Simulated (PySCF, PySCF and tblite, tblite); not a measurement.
# C₅H₈O: a path driven as ring inversion, and NMR exchange

How fast is ring inversion in C₅H₈O (`C=C1CCOC1`), and when do the exchanging lines merge?

Computed with tblite 0.8.0 (tight binding) and PySCF 2.14.0 (DFT, with response routines of our own); each step states its level. Atoms count from 0 throughout.

### 1 The starting structure

14 atoms, charge 0, multiplicity 1; geometry from: force field or distance geometry start.

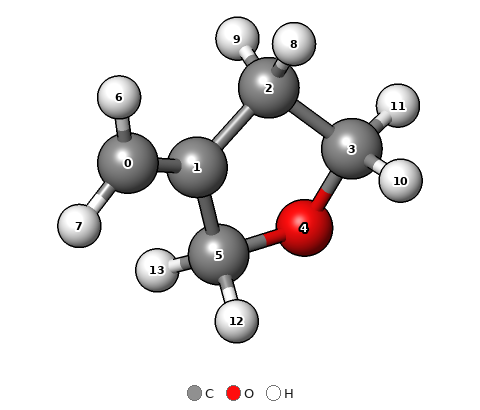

The starting geometry (carbon grey, oxygen red, hydrogen white), atoms numbered.

### 2 GFN2-xTB relaxation, start minimum

What the job is given:

```
{"job": {"xc": "GFN2-xTB", "basis": "xTB", "kind": "relax"}, "charge": 0, "multiplicity": 1}
C      1.906600    -0.328100     0.383600
C      0.676200    -0.002100    -0.082700
C     -0.306200    -0.965300    -0.631800
C     -1.605000    -0.216800    -0.346500
O     -1.296900     1.165200    -0.493200
C      0.048000     1.349700    -0.037200
H      2.267300    -1.342500     0.339100
H      2.562500     0.432100     0.811900
H     -0.288600    -1.960000    -0.182500
H     -0.171600    -1.047500    -1.713000
H     -1.944400    -0.390400     0.690900
H     -2.416400    -0.506100    -1.018000
H      0.010900     1.754100     0.992500
H      0.556900     2.057300    -0.704200
```

Started as:

```bash
OMP_NUM_THREADS=1 python ens_run.py task.json out
```

This one command runs the whole study; its stages follow in the order run.

Standard output:

```text
step      E/eV     max force
  0    -512.02181    2.989
  1    -512.05554    2.376
  2    -512.09486    0.279
  3    -512.09953    0.250
  4    -512.10683    0.158
  5    -512.10817    0.127
  6    -512.10978    0.083
  7    -512.11060    0.066
  8    -512.11138    0.059
  9    -512.11173    0.040
 10    -512.11198    0.039
 11    -512.11223    0.040
 12    -512.11254    0.049
 13    -512.11288    0.051
 14    -512.11325    0.063
 15    -512.11365    0.060
 16    -512.11410    0.066
 17    -512.11459    0.070
 18    -512.11509    0.057
 19    -512.11556    0.056
 20    -512.11595    0.046
 21    -512.11626    0.053
 22    -512.11652    0.046
 23    -512.11681    0.046
 24    -512.11721    0.057
 25    -512.11775    0.064
 26    -512.11839    0.078
 27    -512.11900    0.070
 28    -512.11956    0.054
 29    -512.12010    0.067
 30    -512.12065    0.081
 31    -512.12125    0.081
 32    -512.12190    0.071
 33    -512.12252    0.063
 34    -512.12310    0.063
 35    -512.12367    0.062
 36    -512.12422    0.056
 37    -512.12470    0.059
 38    -512.12509    0.048
 39    -512.12541    0.047
 40    -512.12565    0.033
 41    -512.12581    0.024
 42    -512.12591    0.019
 43    -512.12599    0.021
 44    -512.12606    0.021
 45    -512.12612    0.022
 46    -512.12618    0.026
 47    -512.12624    0.022
 48    -512.12633    0.019
 49    -512.12637    0.012
 50    -512.12640    0.010
 51    -512.12642    0.012
 52    -512.12643    0.009
 53    -512.12645    0.008
 54    -512.12646    0.010
 55    -512.12647    0.010
 56    -512.12648    0.014
 57    -512.12650    0.015
 58    -512.12652    0.012
 59    -512.12654    0.009
 60    -512.12655    0.006
 61    -512.12655    0.006
 62    -512.12656    0.005
 63    -512.12656    0.005
 64    -512.12657    0.003
```

Relaxing gained 0.105 eV and moved the atoms by 0.18 Å on average (rms).

### 3 Relaxed scan, ring torsion 2 driven

What the job is given:

```
{"job": {"xc": "GFN2-xTB", "basis": "xTB", "coordinate": [["t", [2, 3, 4, 5], 1.0]], "kind": "drive"}, "charge": 0, "multiplicity": 1}
C      1.957764    -0.288781     0.267154
C      0.702123    -0.028731    -0.042654
C     -0.335430    -1.000527    -0.535949
C     -1.624402    -0.178924    -0.416427
O     -1.236695     1.168846    -0.583350
C      0.022686     1.316147     0.039414
H      2.362755    -1.283152     0.193669
H      2.627832     0.482642     0.604898
H     -0.364354    -1.918366     0.048437
H     -0.137013    -1.257263    -1.578860
H     -2.074582    -0.322460     0.578277
H     -2.367835    -0.406216    -1.180761
H     -0.101883     1.609323     1.094960
H      0.568356     2.106988    -0.479717
```

Standard output:

```text
point  coordinate     E/eV
  0    -22.400     -512.09899
  1     -7.600     -512.06388
  2      7.500     -512.06229
  3     22.300     -512.08967
  4     36.600     -512.12611
```

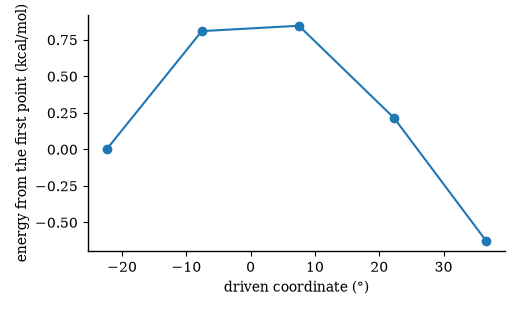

Energy along the scan.

### 4 Nudged elastic band, leg 1

Changed since step 3:

```diff
@@ -1,2 +1,2 @@
-{"job": {"xc": "GFN2-xTB", "basis": "xTB", "coordinate": [["t", [2, 3, 4, 5], 1.0]], "kind": "drive"}, "charge": 0, "multiplicity": 1}
+{"job": {"xc": "GFN2-xTB", "basis": "xTB", "kind": "neb"}, "charge": 0, "multiplicity": 1}
 C      1.957764    -0.288781     0.267154
```

Standard output:

```text
image   E - E0 / eV
  0       0.0000
  1       0.0301
  2       0.0674
  3       0.0535
  4       0.0261
  5       0.0111
  6       0.0000
```

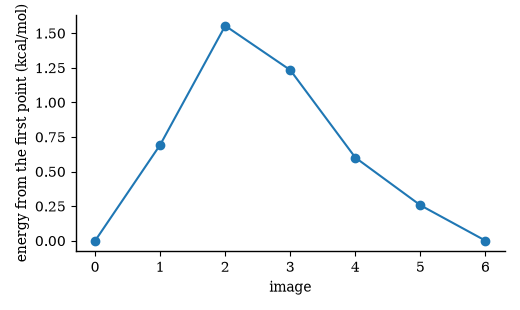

Energy along the band.

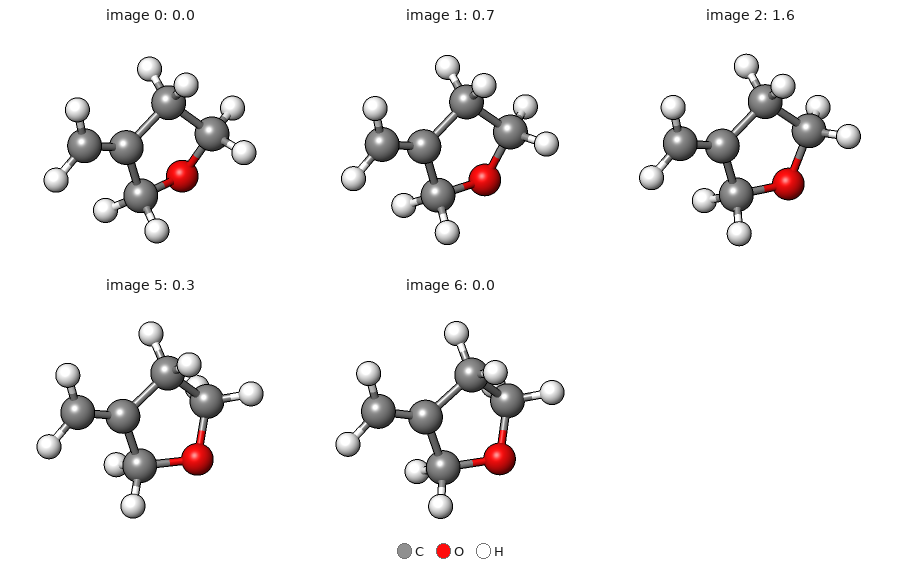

Images along the band, with energies in kcal/mol.

### 5 Saddle search, leg 1

What the job is given:

```
{"job": {"xc": "GFN2-xTB", "basis": "xTB", "kind": "saddle"}, "charge": 0, "multiplicity": 1}
C      1.960067    -0.282563     0.403024
C      0.700304    -0.017213     0.113704
C     -0.340600    -0.993068    -0.355290
C     -1.651485    -0.199019    -0.284335
O     -1.343293     1.155896     0.003691
C      0.043397     1.328716     0.216497
H      2.360752    -1.276465     0.321697
H      2.634942     0.486038     0.733582
H     -0.367811    -1.878736     0.278833
H     -0.123671    -1.317198    -1.374960
H     -2.309106    -0.581372     0.506812
H     -2.205902    -0.229435    -1.230009
H      0.198880     1.781559     1.203951
H      0.443526     2.022858    -0.537198
```

Standard output:

```text
step      E/eV     max force
  0    -512.05918   0.0567
  1    -512.05851   0.1222
  2    -512.05876   0.0259
  3    -512.05897   0.0460
  4    -512.05930   0.0542
  5    -512.05949   0.0114
  6    -512.05943   0.0022
lowest wavenumbers (cm-1): -149.6 59.7 350.2 388.7 608.9 658.3
```

Point group C1; 1 imaginary mode, 150i cm⁻¹, carried by O4, C3, H11, H10. Steps downhill from it reached both ends.

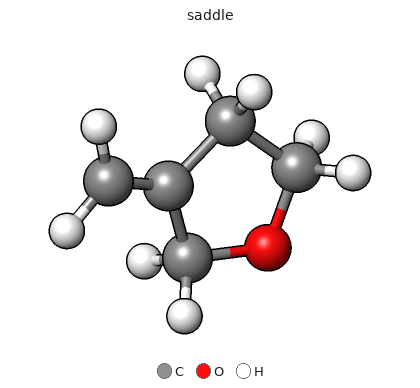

The saddle point.

### 6 Shieldings, start: PBE0/pcSseg-1 in tetrahydrofuran

What the job is given:

```
{"job": {"kind": "nmr", "xc": "PBE0", "basis": "pcSseg-1", "solvent": "tetrahydrofuran", "pop": false}, "charge": 0, "multiplicity": 1}
C      1.957764    -0.288781     0.267154
C      0.702123    -0.028731    -0.042654
C     -0.335430    -1.000527    -0.535949
C     -1.624402    -0.178924    -0.416427
O     -1.236695     1.168846    -0.583350
C      0.022686     1.316147     0.039414
H      2.362755    -1.283152     0.193669
H      2.627832     0.482642     0.604898
H     -0.364354    -1.918366     0.048437
H     -0.137013    -1.257263    -1.578860
H     -2.074582    -0.322460     0.578277
H     -2.367835    -0.406216    -1.180761
H     -0.101883     1.609323     1.094960
H      0.568356     2.106988    -0.479717
```

Standard output:

```text
coarse grid: 11480 points
cycle   1  E = -270.0777961436  dE =  8.357e-01  |g| = 5.528e-01  |ddm| = 3.338e+00
cycle   2  E = -270.0410253270  dE =  3.677e-02  |g| = 7.297e-01  |ddm| = 1.030e+00
cycle   3  E = -270.1376731123  dE = -9.665e-02  |g| = 8.276e-02  |ddm| = 6.389e-01
cycle   4  E = -270.1389552585  dE = -1.282e-03  |g| = 2.729e-02  |ddm| = 8.004e-02
cycle   5  E = -270.1391289806  dE = -1.737e-04  |g| = 7.295e-03  |ddm| = 2.927e-02
cycle   6  E = -270.1391379655  dE = -8.985e-06  |g| = 3.629e-03  |ddm| = 8.019e-03
cycle   7  E = -270.1391411271  dE = -3.162e-06  |g| = 2.536e-04  |ddm| = 2.643e-03
final grid: 110224 points
cycle   8  E = -270.1870424023  dE = -2.459e-05  |g| = 1.131e-02  |ddm| = 2.951e-02
cycle   9  E = -270.1870201822  dE =  2.222e-05  |g| = 1.601e-02  |ddm| = 1.865e-02
cycle  10  E = -270.1870671034  dE = -4.692e-05  |g| = 1.348e-03  |ddm| = 1.142e-02
cycle  11  E = -270.1870675019  dE = -3.985e-07  |g| = 1.435e-04  |ddm| = 1.080e-03
cycle  12  E = -270.1870675034  dE = -1.490e-09  |g| = 1.222e-04  |ddm| = 1.989e-04
cycle  13  E = -270.1870675070  dE = -3.595e-09  |g| = 1.385e-05  |ddm| = 1.053e-04
cycle  14  E = -270.1870675071  dE = -3.894e-11  |g| = 3.437e-06  |ddm| = 1.733e-05
converged SCF energy = -270.1870675071

GIAO shielding tensors (ppm)
atom      isotropic    diamagn.    paramagn.     s11        s22        s33       span
  0 C       78.248     251.725    -173.477    -30.397     94.665    170.475    200.872
  1 C       26.279     263.083    -236.804    -83.403     37.313    124.928    208.331
  2 C      149.796     247.692     -97.897    126.089    154.507    168.790     42.700
  3 C      114.189     246.195    -132.007     71.233    104.163    167.170     95.938
  4 O      288.657     397.143    -108.486    204.509    295.790    365.671    161.161
  5 C      110.980     244.290    -133.310     74.862    101.424    156.654     81.793
  6 H       26.178      30.556      -4.378     23.334     24.489     30.711      7.377
  7 H       26.337      30.369      -4.032     23.486     24.860     30.665      7.179
  8 H       29.090      30.358      -1.268     25.393     27.408     34.469      9.077
  9 H       28.869      29.741      -0.873     24.366     27.490     34.750     10.385
 10 H       27.804      29.593      -1.788     22.675     27.088     33.650     10.975
 11 H       27.356      28.437      -1.082     23.184     26.046     32.837      9.653
 12 H       27.181      29.336      -2.155     22.470     26.948     32.126      9.656
 13 H       26.922      29.051      -2.129     22.845     26.330     31.590      8.745
```

Run time: 13 s. Hardware: 1 thread of Arm Neoverse V1, shared host; peak memory 0.8 GiB.

This run: HOMO -7.09 eV, LUMO 0.22 eV; dipole 1.69 D.

### 7 Shieldings, saddle of leg 1: PBE0/pcSseg-1 in tetrahydrofuran

What the job is given:

```
{"job": {"kind": "nmr", "xc": "PBE0", "basis": "pcSseg-1", "solvent": "tetrahydrofuran", "pop": false}, "charge": 0, "multiplicity": 1}
C      1.944263    -0.297951     0.468448
C      0.701454    -0.017305     0.124889
C     -0.330892    -0.977111    -0.394071
C     -1.649682    -0.206988    -0.248338
O     -1.350651     1.133917     0.111331
C      0.046535     1.332810     0.183838
H      2.338929    -1.296070     0.390144
H      2.615339     0.461097     0.830852
H     -0.335714    -1.909993     0.167817
H     -0.126148    -1.212902    -1.440877
H     -2.280111    -0.634399     0.540804
H     -2.225895    -0.199559    -1.181105
H      0.276165     1.869538     1.110203
H      0.376409     1.954916    -0.663934
```

Standard output:

```text
coarse grid: 11480 points
cycle   1  E = -270.0736388627  dE =  8.241e-01  |g| = 5.594e-01  |ddm| = 3.337e+00
cycle   2  E = -270.0361510911  dE =  3.749e-02  |g| = 7.375e-01  |ddm| = 1.036e+00
cycle   3  E = -270.1343984453  dE = -9.825e-02  |g| = 8.064e-02  |ddm| = 6.351e-01
cycle   4  E = -270.1356187656  dE = -1.220e-03  |g| = 2.732e-02  |ddm| = 7.914e-02
cycle   5  E = -270.1357931764  dE = -1.744e-04  |g| = 7.582e-03  |ddm| = 2.979e-02
cycle   6  E = -270.1358032078  dE = -1.003e-05  |g| = 3.598e-03  |ddm| = 8.109e-03
cycle   7  E = -270.1358063184  dE = -3.111e-06  |g| = 2.444e-04  |ddm| = 2.627e-03
final grid: 110224 points
cycle   8  E = -270.1834816813  dE = -2.512e-05  |g| = 1.079e-02  |ddm| = 2.686e-02
cycle   9  E = -270.1834626818  dE =  1.900e-05  |g| = 1.503e-02  |ddm| = 1.812e-02
cycle  10  E = -270.1835044574  dE = -4.178e-05  |g| = 1.325e-03  |ddm| = 1.086e-02
cycle  11  E = -270.1835048392  dE = -3.818e-07  |g| = 1.444e-04  |ddm| = 1.066e-03
cycle  12  E = -270.1835048409  dE = -1.752e-09  |g| = 1.186e-04  |ddm| = 1.997e-04
cycle  13  E = -270.1835048443  dE = -3.380e-09  |g| = 1.335e-05  |ddm| = 1.012e-04
cycle  14  E = -270.1835048444  dE = -3.615e-11  |g| = 3.424e-06  |ddm| = 1.693e-05
converged SCF energy = -270.1835048444

GIAO shielding tensors (ppm)
atom      isotropic    diamagn.    paramagn.     s11        s22        s33       span
  0 C       77.805     251.532    -173.726    -29.712     92.637    170.490    200.202
  1 C       26.503     262.971    -236.468    -81.605     38.167    122.946    204.551
  2 C      151.558     248.364     -96.807    123.234    156.244    175.195     51.962
  3 C      113.860     243.523    -129.663     66.663    103.692    171.224    104.561
  4 O      306.439     396.979     -90.540    186.488    314.519    418.310    231.822
  5 C      110.319     243.177    -132.858     71.713    102.619    156.627     84.914
  6 H       26.200      30.566      -4.367     23.249     24.689     30.661      7.412
  7 H       26.327      30.219      -3.891     23.499     24.884     30.600      7.101
  8 H       28.864      30.437      -1.573     24.938     27.499     34.154      9.216
  9 H       28.600      29.954      -1.355     24.133     27.305     34.361     10.229
 10 H       27.278      28.771      -1.493     22.427     26.383     33.024     10.597
 11 H       27.280      28.359      -1.078     22.683     26.432     32.725     10.043
 12 H       26.939      29.157      -2.218     22.756     26.505     31.556      8.800
 13 H       26.876      28.909      -2.034     22.342     26.333     31.953      9.611
```

It took 12 s on 1 thread of Arm Neoverse V1, shared host; peak memory 0.81 GiB.

Key values: HOMO -6.98 eV, LUMO 0.17 eV; dipole 1.93 D.

### 8 Barriers, rates and exchange

What the job is given:

```
{"job": {"smiles": "C=C1CCOC1", "charge": 0, "mult": 1, "motion": "ring", "what": "5-membered ring", "atoms": [1, 2, 3, 4, 5], "ring": [1, 2, 3, 4, 5], "study": "path", "level": {"kind": "nmr", "xc": "PBE0", "basis": "pcSseg-1", "solvent": "tetrahydrofuran"}, "fields": [200, 300, 400], "first": 1, "seed": 625, "kind": "path"}, "charge": 0, "multiplicity": 1}
C      1.957764    -0.288781     0.267154
C      0.702123    -0.028731    -0.042654
C     -0.335430    -1.000527    -0.535949
C     -1.624402    -0.178924    -0.416427
O     -1.236695     1.168846    -0.583350
C      0.022686     1.316147     0.039414
H      2.362755    -1.283152     0.193669
H      2.627832     0.482642     0.604898
H     -0.364354    -1.918366     0.048437
H     -0.137013    -1.257263    -1.578860
H     -2.074582    -0.322460     0.578277
H     -2.367835    -0.406216    -1.180761
H     -0.101883     1.609323     1.094960
H      0.568356     2.106988    -0.479717
```

Standard output:

```text
stationary points (kcal/mol above the start)
  n  kind          group   xTB      DFT    lowest mode
  0  minimum      C1       0.00     0.00      87.4
  1  saddle       C1       1.55     2.27    -149.6
  2  minimum      C1       0.00     0.00      87.5

GFN2-xTB energies: T/K, barrier G, reaction G (kcal/mol), k forward, k back (1/s)
 150.00     1.23     0.00   9.99e+10      1e+11
 200.00     1.28     0.00   3.34e+11   3.35e+11
 250.00     1.35     0.00   6.92e+11   6.94e+11
 298.15     1.43     0.00   1.11e+12   1.11e+12
 350.00     1.54     0.00   1.59e+12   1.59e+12
 400.00     1.66     0.00   2.06e+12   2.06e+12
 500.00     1.95     0.00   2.94e+12   2.94e+12

PBE0/pcSseg-1 + D3(BJ), IEF-PCM tetrahydrofuran energies: T/K, barrier G, reaction G (kcal/mol), k forward, k back (1/s)
 150.00     1.95     0.00   8.94e+09   8.97e+09
 200.00     2.00     0.00   5.47e+10   5.48e+10
 250.00     2.07     0.00   1.63e+11   1.63e+11
 298.15     2.15     0.00   3.29e+11    3.3e+11
 350.00     2.26     0.00   5.65e+11   5.66e+11
 400.00     2.38     0.00   8.32e+11   8.33e+11
 500.00     2.67     0.00   1.43e+12   1.43e+12
```

Barriers by level (kcal/mol; entropies in cal/(mol K)). Zero-point and thermal terms come from xTB in every row. ΔG‡ leaves symmetry out; the rate counts equivalent paths (a factor of 2); effective ΔG‡, where given, is the barrier that would give that rate by Eyring's equation alone:

```csv
level,ΔE‡,with zero-point,ΔH‡,ΔS‡,ΔG‡ (298 K),ΔE of reaction,k at 298 K (1/s),effective ΔG‡
GFN2-xTB,1.55,1.23,0.92,-1.7,1.43,0.00,1.1e+12,1.02
"PBE0/pcSseg-1 + D3(BJ), IEF-PCM tetrahydrofuran",2.27,1.95,1.64,-1.7,2.15,0.00,3.3e+11,1.74
```

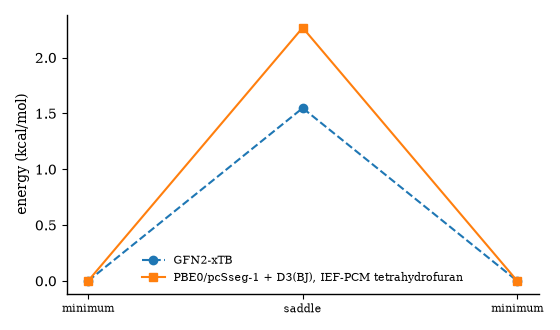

The xTB stationary points, at both levels.

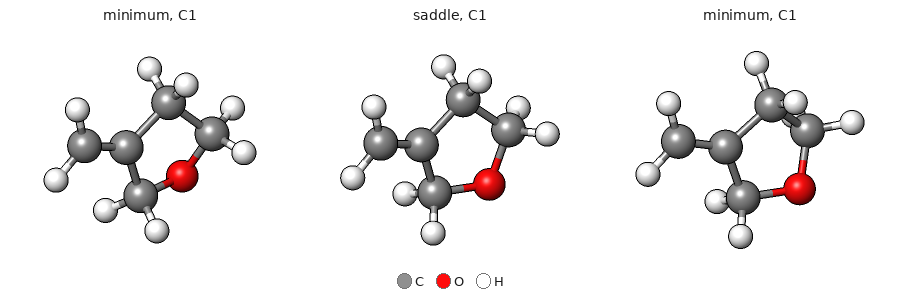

The stationary points in order.

Sites that the driver pairs across this motion, and where their lines would merge (no couplings; faster rotations or exchange between molecules can average them sooner):

```
nucleus  sites: shielding (ppm)  proton frequency (MHz)  spread (Hz)  coalescence (K)  lines at 298 K
     1H  H10: 27.80; H11: 27.36                     200           90               42               1
     1H  H10: 27.80; H11: 27.36                     300          135               43               1
     1H  H10: 27.80; H11: 27.36                     400          180               44               1
     1H  H12: 27.18; H13: 26.92                     200           52               42               1
     1H  H12: 27.18; H13: 26.92                     300           78               42               1
     1H  H12: 27.18; H13: 26.92                     400          104               43               1
     1H    H8: 29.09; H9: 28.87                     200           44               41               1
     1H    H8: 29.09; H9: 28.87                     300           66               42               1
     1H    H8: 29.09; H9: 28.87                     400           88               42               1
```

### 9 Shieldings, start: PBE0/IGLO-II

What the job is given:

```
{"job": {"kind": "nmr", "xc": "PBE0", "basis": "IGLO-II", "pop": false}, "charge": 0, "multiplicity": 1}
C      1.957764    -0.288781     0.267154
C      0.702123    -0.028731    -0.042654
C     -0.335430    -1.000527    -0.535949
C     -1.624402    -0.178924    -0.416427
O     -1.236695     1.168846    -0.583350
C      0.022686     1.316147     0.039414
H      2.362755    -1.283152     0.193669
H      2.627832     0.482642     0.604898
H     -0.364354    -1.918366     0.048437
H     -0.137013    -1.257263    -1.578860
H     -2.074582    -0.322460     0.578277
H     -2.367835    -0.406216    -1.180761
H     -0.101883     1.609323     1.094960
H      0.568356     2.106988    -0.479717
```

Standard output:

```text
coarse grid: 11480 points
cycle   1  E = -270.2208565968  dE =  8.431e-01  |g| = 5.861e-01  |ddm| = 2.878e+00
cycle   2  E = -270.1640835056  dE =  5.677e-02  |g| = 8.254e-01  |ddm| = 1.258e+00
cycle   3  E = -270.2871578856  dE = -1.231e-01  |g| = 9.635e-02  |ddm| = 8.196e-01
cycle   4  E = -270.2887486003  dE = -1.591e-03  |g| = 3.614e-02  |ddm| = 8.850e-02
cycle   5  E = -270.2890509452  dE = -3.023e-04  |g| = 7.734e-03  |ddm| = 3.479e-02
cycle   6  E = -270.2890598103  dE = -8.865e-06  |g| = 4.142e-03  |ddm| = 8.073e-03
cycle   7  E = -270.2890639019  dE = -4.092e-06  |g| = 4.250e-04  |ddm| = 2.899e-03
final grid: 110224 points
cycle   8  E = -270.2828394787  dE = -6.181e-05  |g| = 1.138e-02  |ddm| = 2.685e-02
cycle   9  E = -270.2828153281  dE =  2.415e-05  |g| = 1.639e-02  |ddm| = 1.728e-02
cycle  10  E = -270.2828625858  dE = -4.726e-05  |g| = 1.505e-03  |ddm| = 1.179e-02
cycle  11  E = -270.2828630468  dE = -4.610e-07  |g| = 2.487e-04  |ddm| = 1.330e-03
cycle  12  E = -270.2828630568  dE = -1.005e-08  |g| = 1.374e-04  |ddm| = 2.400e-04
cycle  13  E = -270.2828630613  dE = -4.506e-09  |g| = 3.084e-05  |ddm| = 1.197e-04
cycle  14  E = -270.2828630615  dE = -2.089e-10  |g| = 3.991e-06  |ddm| = 2.851e-05
converged SCF energy = -270.2828630615

GIAO shielding tensors (ppm)
atom      isotropic    diamagn.    paramagn.     s11        s22        s33       span
  0 C       81.014     251.508    -170.494    -25.679     97.358    171.364    197.042
  1 C       28.927     253.073    -224.146    -79.474     40.405    125.850    205.324
  2 C      151.804     245.313     -93.509    127.476    157.167    170.770     43.295
  3 C      116.327     242.558    -126.231     73.457    106.794    168.729     95.271
  4 O      279.987     390.775    -110.788    196.392    288.751    354.819    158.427
  5 C      113.256     242.829    -129.574     76.641    103.484    159.642     83.001
  6 H       26.839      31.137      -4.299     24.077     25.261     31.178      7.101
  7 H       26.954      30.979      -4.025     24.191     25.580     31.090      6.900
  8 H       29.609      30.630      -1.022     25.927     28.157     34.741      8.813
  9 H       29.333      30.354      -1.021     24.739     28.207     35.054     10.314
 10 H       28.240      29.858      -1.618     23.156     27.682     33.880     10.724
 11 H       27.856      29.320      -1.464     23.853     26.617     33.098      9.245
 12 H       27.669      29.843      -2.173     23.145     27.520     32.343      9.198
 13 H       27.432      29.731      -2.299     23.496     26.924     31.878      8.382
```

It took 15 s on 1 thread of Arm Neoverse V1, shared host; peak memory 0.78 GiB.

In short: HOMO -7.10 eV, LUMO 0.12 eV; dipole 1.38 D.

(Part 1 of 2 ends here.)
